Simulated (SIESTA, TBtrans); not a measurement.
# two Ag(100) faces with their outer planes 2.6 Å apart: electron transport, first of a series, part 3 of 4

Aim: the trend of the conductance over a series that starts from two Ag(100) faces with their outer planes 2.6 Å apart. The current runs along the third cell vector; the first and last atoms are layers of the leads.

SIESTA 5.4.2 and TBtrans 5.4.2; PBEsol, numerical atomic orbitals (DZP), PseudoDojo norm-conserving files converted to PSML; Green functions with half-infinite leads (the session's first sound run).

So far, transmission at the Fermi level: step 4 (T(E) at 0 V, case gap 2.6 Å) 0.810; step 6 (another cell, case gap 3.1 Å) 0.627; step 8 (another cell, case gap 3.6 Å) 0.430.

## Step 9: Self-consistent junction, 0 V, case gap 4.1 Å

This step: PBEsol, numerical atomic orbitals (DZP), PseudoDojo norm-conserving files converted to PSML; periodic run of the junction (SIESTA 5.4.2).

Changed here: gap 4.1 Å.

DEV.fdf

```
SystemLabel DEV
NumberOfAtoms 12
NumberOfSpecies 1
%block ChemicalSpeciesLabel
  1 47 Ag
%endblock ChemicalSpeciesLabel
LatticeConstant 1.0 Ang
%block LatticeVectors
  2.934493 0.000000 0.000000
  0.000000 2.934493 0.000000
  0.000000 0.000000 26.925000
%endblock LatticeVectors
AtomicCoordinatesFormat Ang
%block AtomicCoordinatesAndAtomicSpecies
  0.000000 0.000000 1.037500 1
  1.467247 1.467247 3.112500 1
  0.000000 0.000000 5.187500 1
  1.467247 1.467247 7.262500 1
  0.000000 0.000000 9.337500 1
  1.467247 1.467247 11.412500 1
  0.000000 0.000000 15.512500 1
  1.467247 1.467247 17.587500 1
  0.000000 0.000000 19.662500 1
  1.467247 1.467247 21.737500 1
  0.000000 0.000000 23.812500 1
  1.467247 1.467247 25.887500 1
%endblock AtomicCoordinatesAndAtomicSpecies
XC.Functional GGA
XC.Authors PBEsol
PAO.BasisSize DZP
PAO.EnergyShift 0.01 Ry
PAO.SplitNorm 0.15
Mesh.Cutoff 300 Ry
ElectronicTemperature 300 K
Spin non-polarized
MaxSCFIterations 200
SCF.MustConverge true
SCF.DM.Tolerance 0.0001
SCF.H.Tolerance 0.001 eV
SCF.Mixer.Method Pulay
SCF.Mixer.Weight 0.05
SCF.Mixer.History 10
WriteMullikenPop 1
%block kgrid.MonkhorstPack
  10 0 0 0.0
  0 10 0 0.0
  0 0 2 0.0
%endblock kgrid.MonkhorstPack
%block TS.Elecs
  Left
  Right
%endblock TS.Elecs
%block TS.Elec.Left
  HS ELEC.TSHS
  DM-init bulk
  chemical-potential Left
  semi-inf-direction -A3
  electrode-position 1
  bulk true
  Eta 0.0001 eV
  Out-of-core false
  tbt.Out-of-core false
%endblock TS.Elec.Left
%block TS.Elec.Right
  HS ELEC.TSHS
  DM-init bulk
  chemical-potential Right
  semi-inf-direction +A3
  electrode-position end -1
  bulk true
  Eta 0.0001 eV
  Out-of-core false
  tbt.Out-of-core false
%endblock TS.Elec.Right
%block TS.ChemPots
  Left
  Right
%endblock TS.ChemPots
%block TS.ChemPot.Left
  mu V/2
  contour.eq
    begin
      C-Left
      T-Left
    end
%endblock TS.ChemPot.Left
%block TS.Contour.C-Left
  part circle
  from -110.0 eV + V/2 to -10 kT + V/2
  points 40
  method g-legendre
%endblock TS.Contour.C-Left
%block TS.Contour.T-Left
  part tail
  from prev to inf
  points 10
  method g-fermi
%endblock TS.Contour.T-Left
%block TS.ChemPot.Right
  mu -V/2
  contour.eq
    begin
      C-Right
      T-Right
    end
%endblock TS.ChemPot.Right
%block TS.Contour.C-Right
  part circle
  from -110.0 eV - V/2 to -10 kT - V/2
  points 40
  method g-legendre
%endblock TS.Contour.C-Right
%block TS.Contour.T-Right
  part tail
  from prev to inf
  points 10
  method g-fermi
%endblock TS.Contour.T-Right
TS.Elecs.Neglect.Principal true
TS.Contours.Eq.Pole 2.5 eV
%block TS.Contours.nEq
  neq
%endblock TS.Contours.nEq
%block TS.Contour.nEq.neq
  part line
  from -|V|/2 - 5 kT to |V|/2 + 5 kT
  delta 0.02 eV
  method mid-rule
%endblock TS.Contour.nEq.neq
Diag.ParallelOverK true
SaveElectrostaticPotential true
DM.UseSaveDM true
SolutionMethod diagon
TS.HS.Save true
```

On the command line:

```console
$ OMP_NUM_THREADS=1 mpirun -n 4 siesta DEV.fdf > s3.scf0.out
```

The program printed:

```text
[...]
initatomlists: Number of atoms, orbitals, and projectors:     12   228   216
siesta: k-grid: Number of k-points = 116
Attempting to read DM from file... Failed...
InitMesh: MESH = 32 x 32 x 288 = 294912
[...]
iscf     Eharris(eV)        E_KS(eV)     FreeEng(eV)     dDmax    Ef(eV) dHmax(eV)
[...]
scf:   19   -50564.256204   -50564.256205   -50564.265389  0.000028 -2.411353  0.003243
   scf:   20   -50564.256204   -50564.256205   -50564.265389  0.000044 -2.411414  0.001381
   scf:   21   -50564.256205   -50564.256205   -50564.265389  0.000007 -2.411407  0.001245
   scf:   22   -50564.256203   -50564.256204   -50564.265389  0.000089 -2.411389  0.000308
[...]
SCF Convergence by DM+H criterion
max |DM_out - DM_in|         :     0.0000889989
max |H_out - H_in|      (eV) :     0.0003078627
SCF cycle converged after 22 iterations
siesta:         Total =  -50564.256204
siesta:         Fermi =      -2.411389
Job completed
```

Elapsed: 78 s, on 4 MPI ranks of Arm Neoverse N1, shared host; peak memory 0.8 GiB.

The potential energy less E_F, planar mean oscillates, so the rows of the table below give means over windows of 2.06 Å about each position, cut where the curve ends. Its maxima inside the range that stand out by 2 % of the span (Å: eV): 2.1: -0.293, 4.1: -0.313, 6.3: -0.345, 8.3: -0.288, 10.4: -0.309, 13.5: 4.24, 16.5: -0.310, 18.6: -0.288, 20.7: -0.345, 22.8: -0.313, 24.9: -0.293. Its minima: 1.0: -23.6, 3.1: -23.6, 5.1: -23.5, 7.3: -23.6, 9.3: -23.7, 11.4: -23.7, 15.5: -23.7, 17.6: -23.7, 19.6: -23.6, 21.8: -23.5, 23.8: -23.6, 25.9: -23.6.

Electrostatic, planar mean. Potential energy less E_F, planar mean against z; means over each step:

```csv
z (Å),"potential energy less E_F, planar mean (eV)"
1.03,-10.1
3.09,-10.1
5.15,-10.1
7.21,-10.1
9.27,-10.1
11.33,-9.92
13.39,3.50
15.45,-9.78
17.51,-10.1
19.57,-10.1
21.63,-10.1
23.69,-10.1
25.75,-10.1
```

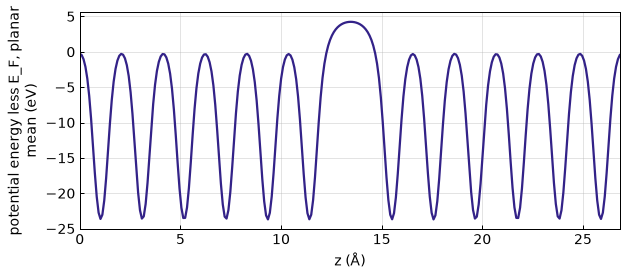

Potential energy less E_F, planar mean against z.

Counted from each run's Fermi level, the end layer's on-site energies lie 0.018 eV from those of the bulk electrode, a small step on average.

## Step 10: T(E) at 0 V, case gap 4.1 Å

This step: PBEsol, numerical atomic orbitals (DZP), PseudoDojo norm-conserving files converted to PSML; Hamiltonian of the periodic cell between leads' self-energies (TBtrans 5.4.2).

TBT.fdf

```
TS.Voltage 0 eV
TBT.HS DEV.TSHS
%block TBT.k
  18 0 0 0.0
  0 18 0 0.0
  0 0 1 0.0
%endblock TBT.k
%block TBT.Contour.line
  from -1.02 eV to 1.02 eV
  delta 0.04 eV
  method mid-rule
%endblock TBT.Contour.line
TBT.T.Bulk true
TBT.DOS.Gf true
TBT.T.Eig 0
TBT.Elecs.Eta 0.0001 eV
%include DEV.fdf
```

On the command line:

```console
$ OMP_NUM_THREADS=1 mpirun -n 4 tbtrans TBT.fdf > s3.tbt0.out
```

The program printed:

```text
[set-up: chosen lines alone; mixer, timer, moment and ruler lines and repeats of a warning are left out throughout]
                           *  WELCOME TO TBtrans  *
reinit: Reading from file TBT.fdf
reinit: System Label: DEV
tbt: Number of transport k-points = 164
tbt: Electronic temperature (reference)             =  300.0000 K
tbt: No applied bias
tbt:           >> Electrodes <<
tbt: >> Left
tbt:   Chemical shift                               =    0.000000 eV
tbt:   Electronic temperature                       =  300.000000 K
[...]
tbt:   Chemical shift                               =    0.000000 eV
tbt:   Electronic temperature                       =  300.000000 K
tbt:   Electrode self-energy imaginary Eta          =  0.1000E-03 eV
ts:              >> TBtrans contour <<
 Left principal cell is perfect!
 Right principal cell is perfect!
Region (4): [A]-device
  [ 5 -- 8 ]
  [ 1 -- 4 ]
  [ 5 -- 6 ]
  [ 9 -- 12 ]
  [ 7 -- 8 ]
Region (3): [TRI] device region
tbt: [memory] sum of electrode and sparse: 4.374 MB
tbt: Estimated file size of DEV.TBT.nc: 7.379 MB
[...]
Currents (ensure entire Fermi function window):
Left -> Right, V [V] / I [A]:  0.00000     V /  0.00000     A
Left -> Right, V [V] / P [W]:  0.00000     V /  0.00000     W
```

Run time: 2.8 min. Hardware: 4 MPI ranks; peak memory 0.21 GiB.

One spin. The transmission by energy, zero at the Fermi level:

```
energy (eV)  transmission
     -1.000         0.167
     -0.800         0.184
     -0.600         0.202
     -0.400         0.222
     -0.200         0.243
      0.000         0.265
      0.200         0.289
      0.400         0.313
      0.600         0.335
      0.800         0.352
      1.000         0.373
```

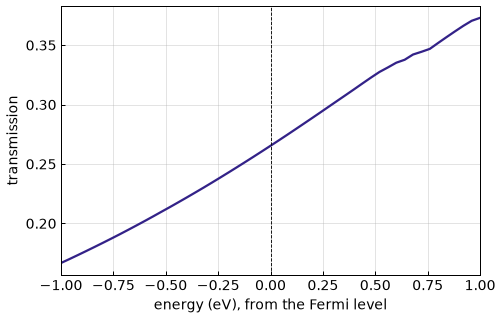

Transmission against energy.

The conductance is 0.265 G0, 0.33 times that of the case gap 2.6 Å. The thermopower is negative, since T(E) rises through the Fermi level. Per area that is a resistance of 0.00419 Ω µm², or 2.96 fΩ m² once the contact resistance of the lead's 0.9069 channels (thermal mean) is taken off.

## Step 11: The junction at zero bias, case gap 4.6 Å

This step: PBEsol, numerical atomic orbitals (DZP), PseudoDojo norm-conserving files converted to PSML; periodic run of the junction (SIESTA 5.4.2).

Changed here: gap 4.6 Å.

Edit DEV.fdf of step 9 so:

```diff
@@ -10,3 +10,3 @@
   0.000000 2.934493 0.000000
-  0.000000 0.000000 26.925000
+  0.000000 0.000000 27.425000
 %endblock LatticeVectors
@@ -20,8 +20,8 @@
   1.467247 1.467247 11.412500 1
-  0.000000 0.000000 15.512500 1
-  1.467247 1.467247 17.587500 1
-  0.000000 0.000000 19.662500 1
-  1.467247 1.467247 21.737500 1
-  0.000000 0.000000 23.812500 1
-  1.467247 1.467247 25.887500 1
+  0.000000 0.000000 16.012500 1
+  1.467247 1.467247 18.087500 1
+  0.000000 0.000000 20.162500 1
+  1.467247 1.467247 22.237500 1
+  0.000000 0.000000 24.312500 1
+  1.467247 1.467247 26.387500 1
 %endblock AtomicCoordinatesAndAtomicSpecies
```

On the command line:

```console
$ OMP_NUM_THREADS=1 mpirun -n 4 siesta DEV.fdf > s4.scf0.out
```

The program printed:

```text
[...]
initatomlists: Number of atoms, orbitals, and projectors:     12   228   216
siesta: k-grid: Number of k-points = 116
Attempting to read DM from file... Failed...
InitMesh: MESH = 32 x 32 x 288 = 294912
[...]
iscf     Eharris(eV)        E_KS(eV)     FreeEng(eV)     dDmax    Ef(eV) dHmax(eV)
[...]
scf:   18   -50564.131298   -50564.131215   -50564.143231  0.000453 -2.442280  0.014152
   scf:   19   -50564.131216   -50564.131217   -50564.143234  0.000024 -2.442321  0.002269
   scf:   20   -50564.131206   -50564.131212   -50564.143234  0.000131 -2.442382  0.008028
   scf:   21   -50564.131215   -50564.131214   -50564.143235  0.000016 -2.442363  0.000514
[...]
SCF Convergence by DM+H criterion
max |DM_out - DM_in|         :     0.0000163444
max |H_out - H_in|      (eV) :     0.0005141466
SCF cycle converged after 21 iterations
siesta:         Total =  -50564.131214
siesta:         Fermi =      -2.442363
Job completed
```

It took 75 s on 4 MPI ranks; peak memory 0.8 GiB.

The potential energy less E_F, planar mean oscillates, so the rows of the table below give means over windows of 2.09 Å about each position, cut where the curve ends. Its maxima inside the range that stand out by 2 % of the span (Å: eV): 2.1: -0.284, 4.2: -0.307, 6.2: -0.321, 8.3: -0.259, 10.4: -0.312, 13.7: 4.19, 17.0: -0.313, 19.1: -0.259, 21.2: -0.321, 23.2: -0.308, 25.3: -0.284. Its minima: 1.0: -23.6, 3.1: -23.6, 5.1: -23.5, 7.2: -23.6, 9.3: -23.7, 11.4: -23.6, 16.0: -23.6, 18.1: -23.7, 20.2: -23.6, 22.3: -23.5, 24.3: -23.6, 26.4: -23.6.

Electrostatic, planar mean. Table of potential energy less E_F, planar mean by z; means over each step:

```
z (Å)  potential energy less E_F, planar mean (eV)
 1.04                                        -9.92
 3.13                                        -9.93
 5.22                                        -9.95
 7.31                                        -9.93
 9.40                                        -9.98
11.49                                        -9.60
13.58                                         3.79
15.67                                        -9.08
17.77                                       -10.00
19.85                                        -9.94
21.95                                        -9.97
24.03                                        -9.95
26.12                                        -9.94
```

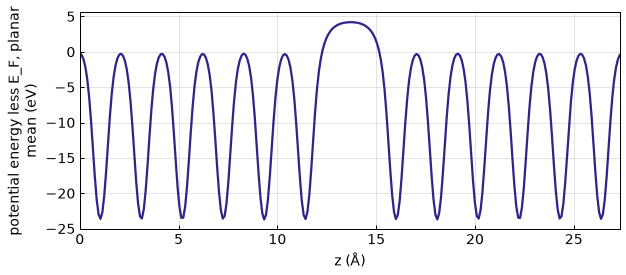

Potential energy less E_F, planar mean, plotted against z.

Counted from each run's Fermi level, the end layer's on-site energies lie 0.0060 eV from those of the bulk electrode, a small step on average.

## Step 12: Transmission at zero bias, case gap 4.6 Å

This step: PBEsol, numerical atomic orbitals (DZP), PseudoDojo norm-conserving files converted to PSML; Hamiltonian of the periodic cell between leads' self-energies (TBtrans 5.4.2).

TBT.fdf is that of step 10.

On the command line:

```console
$ OMP_NUM_THREADS=1 mpirun -n 4 tbtrans TBT.fdf > s4.tbt0.out
```

The program printed:

```text
[set-up: chosen lines alone; mixer, timer, moment and ruler lines and repeats of a warning are left out throughout]
                           *  WELCOME TO TBtrans  *
reinit: Reading from file TBT.fdf
reinit: System Label: DEV
tbt: Number of transport k-points = 164
tbt: Electronic temperature (reference)             =  300.0000 K
tbt: No applied bias
tbt:           >> Electrodes <<
tbt: >> Left
tbt:   Chemical shift                               =    0.000000 eV
tbt:   Electronic temperature                       =  300.000000 K
[...]
tbt:   Chemical shift                               =    0.000000 eV
tbt:   Electronic temperature                       =  300.000000 K
tbt:   Electrode self-energy imaginary Eta          =  0.1000E-03 eV
ts:              >> TBtrans contour <<
 Left principal cell is perfect!
 Right principal cell is perfect!
Region (4): [A]-device
  [ 5 -- 8 ]
  [ 1 -- 4 ]
  [ 5 -- 6 ]
  [ 9 -- 12 ]
  [ 7 -- 8 ]
Region (3): [TRI] device region
tbt: [memory] sum of electrode and sparse: 4.358 MB
tbt: Estimated file size of DEV.TBT.nc: 7.379 MB
[...]
Currents (ensure entire Fermi function window):
Left -> Right, V [V] / I [A]:  0.00000     V /  0.00000     A
Left -> Right, V [V] / P [W]:  0.00000     V /  0.00000     W
```

The job ended after 2.8 min (4 MPI ranks; peak memory 0.21 GiB).

One spin. Transmission against energy, zero at the Fermi level:

```
energy (eV)  transmission
     -1.000        0.0745
     -0.880        0.0805
     -0.760        0.0870
     -0.640        0.0940
     -0.520         0.102
     -0.400         0.110
     -0.280         0.118
     -0.160         0.127
     -0.040         0.137
      0.000         0.141
      0.040         0.144
      0.160         0.155
      0.280         0.166
      0.400         0.178
      0.520         0.190
      0.640         0.201
      0.760         0.213
      0.880         0.226
      1.000         0.238
```

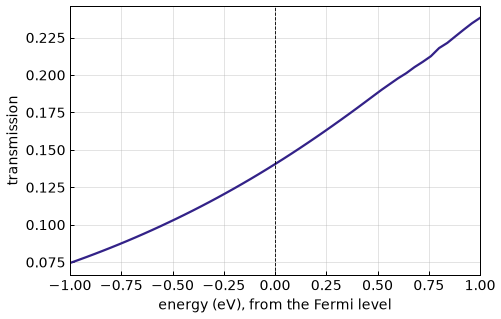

Transmission, plotted against energy.

The conductance is 0.141 G0, 0.17 times that of the case gap 2.6 Å. The thermopower is negative, since T(E) rises through the Fermi level. Per area that is a resistance of 0.00791 Ω µm², or 6.68 fΩ m² once the contact resistance of the lead's 0.9069 channels (thermal mean) is taken off.

## Step 13: The junction at zero bias, case gap 5.2 Å

This step: PBEsol, numerical atomic orbitals (DZP), PseudoDojo norm-conserving files converted to PSML; periodic run of the junction (SIESTA 5.4.2).

Changed here: gap 5.2 Å.

Edit DEV.fdf of step 11 so:

```diff
@@ -10,3 +10,3 @@
   0.000000 2.934493 0.000000
-  0.000000 0.000000 27.425000
+  0.000000 0.000000 28.025000
 %endblock LatticeVectors
@@ -20,8 +20,8 @@
   1.467247 1.467247 11.412500 1
-  0.000000 0.000000 16.012500 1
-  1.467247 1.467247 18.087500 1
-  0.000000 0.000000 20.162500 1
-  1.467247 1.467247 22.237500 1
-  0.000000 0.000000 24.312500 1
-  1.467247 1.467247 26.387500 1
+  0.000000 0.000000 16.612500 1
+  1.467247 1.467247 18.687500 1
+  0.000000 0.000000 20.762500 1
+  1.467247 1.467247 22.837500 1
+  0.000000 0.000000 24.912500 1
+  1.467247 1.467247 26.987500 1
 %endblock AtomicCoordinatesAndAtomicSpecies
```

On the command line:

```console
$ OMP_NUM_THREADS=1 mpirun -n 4 siesta DEV.fdf > s5.scf0.out
```

The program printed:

```text
[...]
initatomlists: Number of atoms, orbitals, and projectors:     12   228   216
siesta: k-grid: Number of k-points = 116
Attempting to read DM from file... Failed...
InitMesh: MESH = 32 x 32 x 300 = 307200
[...]
iscf     Eharris(eV)        E_KS(eV)     FreeEng(eV)     dDmax    Ef(eV) dHmax(eV)
[...]
scf:   19   -50564.051640   -50564.051639   -50564.065256  0.000018 -2.471050  0.002675
   scf:   20   -50564.051621   -50564.051631   -50564.065255  0.000112 -2.471155  0.010890
   scf:   21   -50564.051635   -50564.051633   -50564.065256  0.000017 -2.471223  0.008269
   scf:   22   -50564.051635   -50564.051635   -50564.065257  0.000028 -2.471155  0.000624
[...]
SCF Convergence by DM+H criterion
max |DM_out - DM_in|         :     0.0000279540
max |H_out - H_in|      (eV) :     0.0006240946
SCF cycle converged after 22 iterations
siesta:         Total =  -50564.051635
siesta:         Fermi =      -2.471155
Job completed
```

Wall time 78 s (4 MPI ranks); peak memory 0.8 GiB.

The potential energy less E_F, planar mean oscillates, so the rows of the table below give means over windows of 2.06 Å about each position, cut where the curve ends. Its maxima inside the range that stand out by 2 % of the span (Å: eV): 2.1: -0.272, 4.1: -0.294, 6.3: -0.291, 8.3: -0.233, 10.4: -0.316, 14.0: 4.01, 17.7: -0.316, 19.7: -0.233, 21.8: -0.291, 23.9: -0.294, 26.0: -0.272. Its minima: 1.0: -23.6, 3.1: -23.6, 5.2: -23.5, 7.3: -23.6, 9.3: -23.7, 11.4: -23.6, 16.6: -23.6, 18.7: -23.7, 20.7: -23.6, 22.8: -23.5, 24.9: -23.6, 27.0: -23.6.

Electrostatic, planar mean. Potential energy less E_F, planar mean against z; means over each step:

| z (Å) | potential energy less E_F, planar mean (eV) |
| --- | --- |
| 1.03 | -10.1 |
| 3.09 | -10.1 |
| 5.15 | -10.1 |
| 7.21 | -10.0 |
| 9.27 | -10.1 |
| 11.33 | -9.92 |
| 13.39 | 3.52 |
| 15.45 | -1.45 |
| 17.51 | -9.95 |
| 19.57 | -9.91 |
| 21.63 | -9.92 |
| 23.69 | -9.92 |
| 25.75 | -9.92 |
| 27.81 | -13.0 |

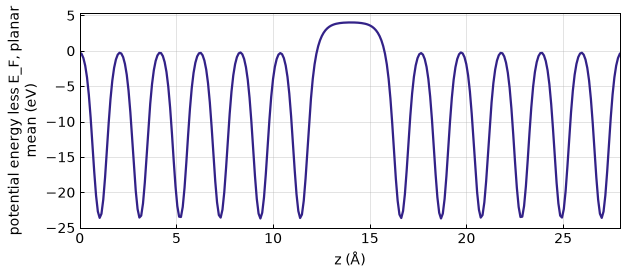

Potential energy less E_F, planar mean, plotted against z.

Counted from each run's Fermi level, the end layer's on-site energies lie 0.0085 eV from those of the bulk electrode, a small step on average.

[end of part 3 of 4]

[Logs are printed without paths, hosts, clocks, repeated set-up lines and the standing remarks that a program may print on its own settings, such as how far it seeks lower states.]

[Hosts, paths, dates, database ids (printed as entryN), source tags and the programs' standing remarks are cut or masked in the printed files.]

[The hand estimate by Mott's formula is printed only where it lies within 25 % of the full integral.]
